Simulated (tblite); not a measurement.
**Run report: C4H11NSi, geometry relaxation**

The run: geometry relaxation of C4H11NSi. Method and program: GFN2-xTB geometry optimisation, gas phase (tblite 0.8.0).

It belongs to a series of runs on one base structure; here: H on C replaced by NHCH3.

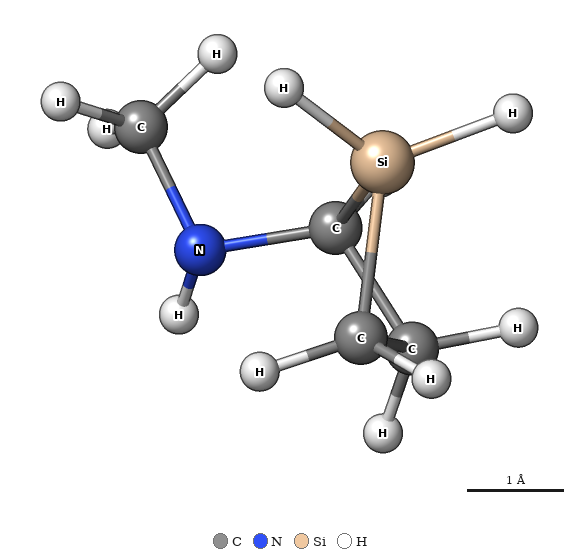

**Figure 1.** The input geometry (ball-and-stick view, seen at a tilt). Bond lengths as drawn: C–C 1.51 to 1.54 Å, C–H 1.09 to 1.13 Å, C–N 1.44 to 1.47 Å, C–Si 1.85 to 1.87 Å, H–N 1.03 Å and H–Si 1.45 to 1.46 Å.

Summary:

```tsv
quantity	value
outcome	converged
total energy	−511.0786 eV
hardware	1 CPU thread, shared host
wall time	1.1 s
peak memory	0.18 GiB
```

Input file:
```
{"job": {"kind": "relax", "xc": "GFN2-xTB", "basis": "xTB"}, "charge": 0, "multiplicity": 1}
C      2.217900     0.358200     0.221200
N      0.956800     0.683200    -0.467100
C      0.094400    -0.459300    -0.348800
C     -1.276400    -0.279600    -1.027200
C     -1.706100     0.614300     0.105100
Si    -0.846800    -0.543700     1.259800
H      2.062200    -0.619600     0.710600
H      3.051500     0.230000    -0.510100
H      2.488300     1.122900     0.968700
H      1.194400     0.912000    -1.441900
H      0.558300    -1.400400    -0.628200
H     -1.829200    -1.264400    -1.037000
H     -1.194100     0.185600    -2.018300
H     -2.806200     0.542700     0.241800
H     -1.300900     1.659200     0.073200
H     -0.211700     0.113300     2.401200
H     -1.459200    -1.842300     1.487200
```

The first line tells a small driver script what to run in tblite; the rest is the geometry in Å.

Launch command:
```bash
OMP_NUM_THREADS=1 python <driver script> task.json out
```

What the program printed:
```
step      E/eV     max force
  0    -510.05922    3.342
  1    -510.34337    1.352
  2    -510.50231    1.316
  3    -510.66843    0.770
  4    -510.72243    0.500
  5    -510.75433    0.461
  6    -510.77972    0.344
  7    -510.80432    0.344
  8    -510.82213    0.268
  9    -510.83352    0.281
 10    -510.84229    0.262
 11    -510.85285    0.289
 12    -510.86460    0.301
 13    -510.87536    0.296
 14    -510.88381    0.220
 15    -510.89111    0.221
 16    -510.89785    0.227
 17    -510.90353    0.198
 18    -510.90809    0.157
 19    -510.91243    0.177
 20    -510.91741    0.189
 21    -510.92299    0.179
 22    -510.92776    0.143
 23    -510.93091    0.125
 24    -510.93330    0.115
 25    -510.93570    0.130
 26    -510.93819    0.124
 27    -510.94059    0.122
 28    -510.94274    0.109
 29    -510.94484    0.113
 30    -510.94715    0.122
 31    -510.94984    0.155
 32    -510.95315    0.153
 33    -510.95761    0.198
 34    -510.96409    0.261
 35    -510.97321    0.262
 36    -510.98464    0.277
 37    -510.99659    0.255
 38    -511.00564    0.242
 39    -510.99038    0.591
 40    -511.01639    0.182
 41    -511.02116    0.228
 42    -511.03396    0.245
 43    -511.03752    0.166
 44    -511.04113    0.135
 45    -511.04352    0.113
 46    -511.04724    0.144
 47    -511.05051    0.171
 48    -511.05302    0.137
 49    -511.05520    0.153
 50    -511.05697    0.113
 51    -511.05924    0.071
 52    -511.06000    0.056
 53    -511.06105    0.076
 54    -511.06201    0.097
 55    -511.06356    0.108
 56    -511.06509    0.111
 57    -511.06615    0.092
 58    -511.06708    0.117
 59    -511.06797    0.092
 60    -511.06962    0.061
 61    -511.07018    0.057
 62    -511.07106    0.052
 63    -511.07175    0.058
 64    -511.07267    0.060
 65    -511.07351    0.051
 66    -511.07424    0.076
 67    -511.07487    0.067
 68    -511.07539    0.050
 69    -511.07581    0.038
 70    -511.07613    0.029
 71    -511.07629    0.029
 72    -511.07641    0.029
 73    -511.07655    0.026
 74    -511.07669    0.022
 75    -511.07680    0.021
 76    -511.07687    0.020
 77    -511.07693    0.025
 78    -511.07699    0.019
 79    -511.07705    0.021
 80    -511.07712    0.023
 81    -511.07722    0.020
 82    -511.07733    0.022
 83    -511.07745    0.021
 84    -511.07755    0.023
 85    -511.07763    0.020
 86    -511.07769    0.016
 87    -511.07775    0.018
 88    -511.07781    0.017
 89    -511.07786    0.018
 90    -511.07791    0.019
 91    -511.07796    0.019
 92    -511.07803    0.021
 93    -511.07811    0.022
 94    -511.07821    0.020
 95    -511.07829    0.017
 96    -511.07835    0.020
 97    -511.07838    0.013
 98    -511.07841    0.017
 99    -511.07845    0.016
100    -511.07850    0.019
101    -511.07855    0.020
102    -511.07859    0.013
103    -511.07860    0.008
```

Trajectory as extended XYZ (Å, eV, eV/Å), 6 of the 104 frames kept, from step=0 to step=103:
```
17
Properties=species:S:1:pos:R:3:forces:R:3 step=0 energy=-510.05922
C     2.2179    0.3582    0.2212    0.2140  -0.2500  -0.3800
N     0.9568    0.6832   -0.4671    0.9370  -0.0320   0.1150
C     0.0944   -0.4593   -0.3488    0.1710  -1.6250  -1.2960
C    -1.2764   -0.2796   -1.0272    1.1250   0.1190  -0.4290
C    -1.7061    0.6143    0.1051   -3.1870   0.9670   0.2830
Si   -0.8468   -0.5437    1.2598    0.9480   0.4920   2.0180
H     2.0622   -0.6196    0.7106    0.4290   0.5200   0.1260
H     3.0515    0.2300   -0.5101   -0.3720   0.1920   0.5800
H     2.4883    1.1229    0.9687   -0.1560  -0.2900  -0.3610
H     1.1944    0.9120   -1.4419   -0.4720  -0.1790   0.3410
H     0.5583   -1.4004   -0.6282    0.6870  -0.4000  -0.6350
H    -1.8292   -1.2644   -1.0370    0.4950   1.1770  -0.3030
H    -1.1941    0.1856   -2.0183   -0.3440  -0.2940   0.1040
H    -2.8062    0.5427    0.2418    0.2830   1.0390  -0.2490
H    -1.3009    1.6592    0.0732   -0.6430  -1.1380  -0.1260
H    -0.2117    0.1133    2.4012   -0.0490  -0.2330   0.1330
H    -1.4592   -1.8423    1.4872   -0.0660  -0.0630   0.0780
17
Properties=species:S:1:pos:R:3:forces:R:3 step=21 energy=-510.92299
C     2.2947    0.3276    0.2154   -0.0370  -0.0070   0.0060
N     1.0006    0.5044   -0.4115   -0.1080   0.0670  -0.0280
C     0.0832   -0.6195   -0.3878   -0.0400  -0.0880   0.1510
C    -1.2285   -0.2012   -1.0719   -0.0050   0.0080   0.0440
C    -1.8637    0.5435    0.1098   -0.0460   0.0300   0.1370
Si   -0.8135   -0.5063    1.3137   -0.0330  -0.0600   0.1000
H     2.2858   -0.5465    0.8613   -0.0170  -0.0910   0.0290
H     3.1071    0.2224   -0.5080    0.0530  -0.1200  -0.0300
H     2.5130    1.1989    0.8365    0.0250   0.0760   0.0200
H     1.1099    0.8549   -1.3553    0.0050   0.0500  -0.0980
H     0.5141   -1.5558   -0.7773    0.0540   0.0400  -0.0470
H    -1.8234   -1.0811   -1.3204    0.0720   0.0010  -0.0560
H    -1.0939    0.3954   -1.9747    0.0200   0.0360  -0.0320
H    -2.9480    0.5181    0.1575   -0.0690  -0.1170  -0.0520
H    -1.5691    1.5899    0.1093    0.0590   0.0090   0.0100
H    -0.1076    0.1174    2.4282    0.0040   0.0360  -0.0600
H    -1.4677   -1.7502    1.7652    0.0590   0.1300  -0.0940
17
Properties=species:S:1:pos:R:3:forces:R:3 step=41 energy=-511.02116
C     2.3256    0.2258    0.2114   -0.0280  -0.0280  -0.0390
N     1.0475    0.5743   -0.3631   -0.0510   0.0850   0.0530
C     0.1013   -0.5274   -0.3818   -0.1010   0.0180   0.0170
C    -1.2002   -0.1054   -1.0816   -0.0030   0.0690  -0.0100
C    -2.0041    0.4239    0.1202    0.0390  -0.0830   0.0860
Si   -0.7930   -0.4465    1.3187   -0.0050   0.0090   0.1170
H     2.1306   -0.4246    1.0626    0.1240   0.0240   0.0910
H     2.9927   -0.3049   -0.4825    0.0050  -0.0580   0.0070
H     2.8314    1.1281    0.5600   -0.0060  -0.0080  -0.0460
H     1.1631    0.9799   -1.2875    0.0280  -0.0210  -0.0310
H     0.5330   -1.4557   -0.7932    0.0090   0.0640   0.0140
H    -1.6674   -0.9709   -1.5467   -0.1150  -0.0100   0.0330
H    -1.0511    0.6544   -1.8431    0.0790   0.0650  -0.2040
H    -3.0513    0.1217    0.1300    0.0870   0.0010  -0.0240
H    -1.9754    1.5127    0.1669    0.0150  -0.1090   0.0230
H    -0.0829    0.3337    2.3328   -0.0970  -0.0240  -0.0600
H    -1.3068   -1.7070    1.8670    0.0210   0.0060  -0.0250
17
Properties=species:S:1:pos:R:3:forces:R:3 step=62 energy=-511.07106
C     2.3632    0.1665    0.1984   -0.0070   0.0270  -0.0140
N     1.1003    0.6160   -0.3369   -0.0330   0.0200   0.0000
C     0.1028   -0.4415   -0.3571   -0.0050  -0.0160  -0.0140
C    -1.1816   -0.0030   -1.0832    0.0030   0.0080  -0.0110
C    -2.0837    0.3208    0.1216   -0.0050   0.0110  -0.0070
Si   -0.8233   -0.4473    1.3311    0.0520   0.0000  -0.0040
H     2.2042   -0.1591    1.2286    0.0240   0.0150  -0.0310
H     2.8004   -0.6751   -0.3625   -0.0020  -0.0360   0.0080
H     3.0729    0.9918    0.1902    0.0080   0.0280   0.0320
H     1.2311    0.9932   -1.2731    0.0320  -0.0340  -0.0100
H     0.5215   -1.3727   -0.7737   -0.0060  -0.0350   0.0240
H    -1.5852   -0.8178   -1.6844   -0.0100   0.0050   0.0240
H    -1.0189    0.8540   -1.7372    0.0060   0.0070  -0.0240
H    -3.0745   -0.1213    0.0610   -0.0230  -0.0190  -0.0210
H    -2.2110    1.3929    0.2445   -0.0290   0.0300   0.0290
H    -0.2478    0.4622    2.3154   -0.0050  -0.0190   0.0460
H    -1.1771   -1.7476    1.9074   -0.0010   0.0100  -0.0280
17
Properties=species:S:1:pos:R:3:forces:R:3 step=82 energy=-511.07733
C     2.3736    0.1846    0.1917   -0.0140   0.0080   0.0050
N     1.1153    0.6130   -0.3731   -0.0040   0.0030  -0.0050
C     0.1049   -0.4315   -0.3490   -0.0060  -0.0040  -0.0080
C    -1.1817    0.0087   -1.0742   -0.0070   0.0030  -0.0120
C    -2.0864    0.3326    0.1299   -0.0020   0.0070   0.0000
Si   -0.8278   -0.4482    1.3353   -0.0100  -0.0110  -0.0010
H     2.2141   -0.0831    1.2370   -0.0100   0.0050   0.0110
H     2.8059   -0.6904   -0.3198    0.0110  -0.0150   0.0010
H     3.0862    1.0065    0.1431    0.0100   0.0050   0.0060
H     1.2637    0.9213   -1.3317    0.0000   0.0130  -0.0110
H     0.5067   -1.3802   -0.7451   -0.0110  -0.0110  -0.0020
H    -1.5907   -0.8065   -1.6701    0.0020  -0.0070  -0.0060
H    -1.0172    0.8629   -1.7317    0.0030   0.0020   0.0000
H    -3.0768   -0.1128    0.0626    0.0100   0.0030  -0.0010
H    -2.2193    1.4046    0.2583    0.0010  -0.0090   0.0090
H    -0.2928    0.4082    2.3870    0.0180   0.0060   0.0120
H    -1.1848   -1.7776    1.8398    0.0060   0.0050   0.0020
17
Properties=species:S:1:pos:R:3:forces:R:3 step=103 energy=-511.07860
C     2.3603    0.1900    0.2072    0.0020  -0.0010  -0.0020
N     1.1176    0.6063   -0.3992    0.0010   0.0010   0.0010
C     0.1023   -0.4327   -0.3671    0.0000  -0.0010   0.0000
C    -1.1880    0.0190   -1.0791   -0.0010   0.0010   0.0010
C    -2.0835    0.3294    0.1358   -0.0020  -0.0020  -0.0010
Si   -0.8123   -0.4529    1.3272    0.0020   0.0020   0.0000
H     2.1771   -0.0306    1.2598   -0.0010  -0.0010   0.0000
H     2.7931   -0.7114   -0.2570    0.0060   0.0010   0.0020
H     3.0835    1.0014    0.1387    0.0020   0.0010   0.0010
H     1.2872    0.8896   -1.3623    0.0010   0.0000   0.0000
H     0.4928   -1.3846   -0.7676   -0.0040  -0.0040  -0.0040
H    -1.6025   -0.7855   -1.6860    0.0020  -0.0010   0.0030
H    -1.0231    0.8832   -1.7228    0.0000   0.0020  -0.0030
H    -3.0708   -0.1227    0.0739   -0.0040  -0.0020   0.0020
H    -2.2235    1.3990    0.2737    0.0020   0.0020   0.0050
H    -0.2605    0.3972    2.3771   -0.0040   0.0060  -0.0030
H    -1.1567   -1.7828    1.8378   -0.0010  -0.0030  -0.0030
```

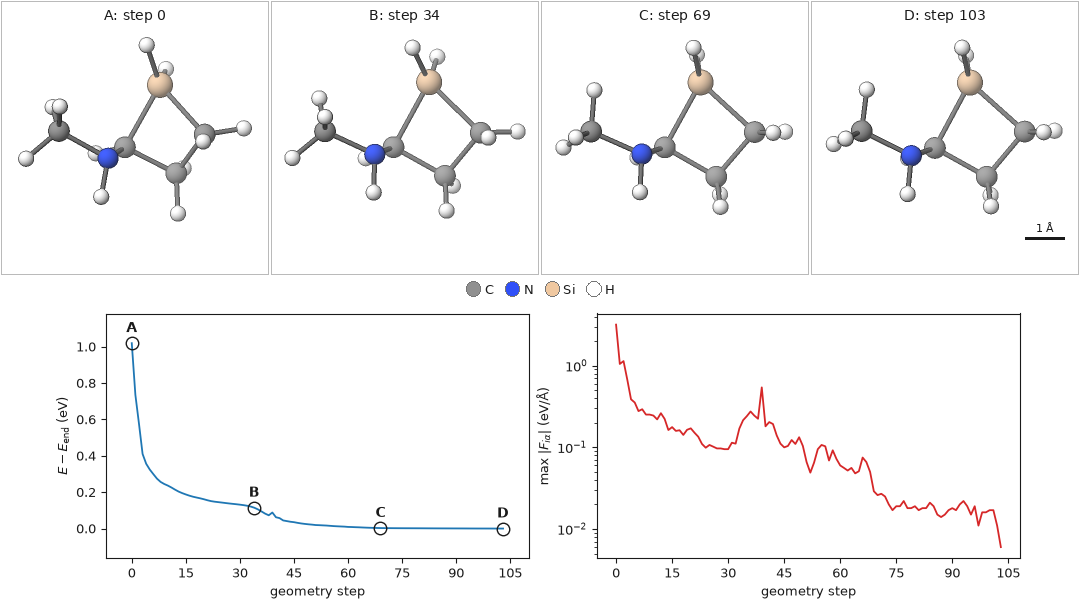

**Figure 2.** Frames of the relaxation (ball-and-stick view, seen at a tilt) above the curves, on which the letters mark them (steps are counted from 0).

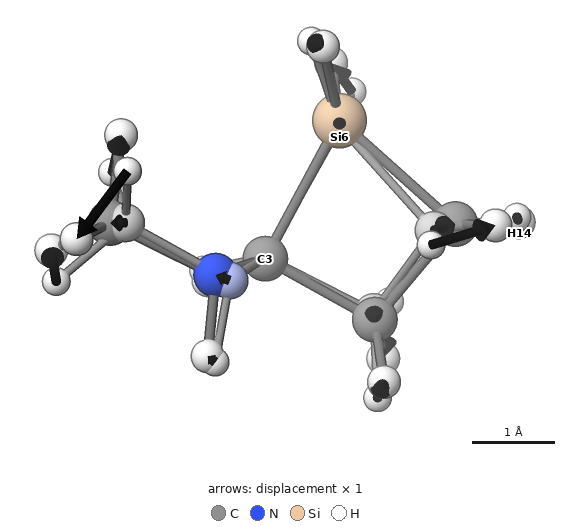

**Figure 3.** Start (faint) and end (solid) with the displacements as black arrows, at true length (ball-and-stick view, seen at a tilt). The two geometries are laid on each other by the best rigid fit. The energy falls by 1.019 eV in 103 geometry steps. Largest force component: 3.2 eV/Å at the start, 0.006 eV/Å at the end. The atom that moves furthest after the best rigid fit is H9 (1.04 Å). Largest moves by element: H 1.04 Å, C 0.48 Å, N 0.19 Å, Si 0.13 Å. Among the contacts that change: C5–Si6 1.847 → 1.910 Å, C3–Si6 1.866 → 1.926 Å, C4–H12 1.129 → 1.090 Å, C4–C5 1.505 → 1.541 Å. Among the angles that change: C3–C4–C5 89.5° → 100.4°, Si6–C5–H14 110.1° → 118.0°, H14–C5–H15 114.9° → 107.4°. (Atoms are counted from 1 in the order of the input.)

Hardware used: one thread of Arm Neoverse N1. The machine was shared with other jobs.
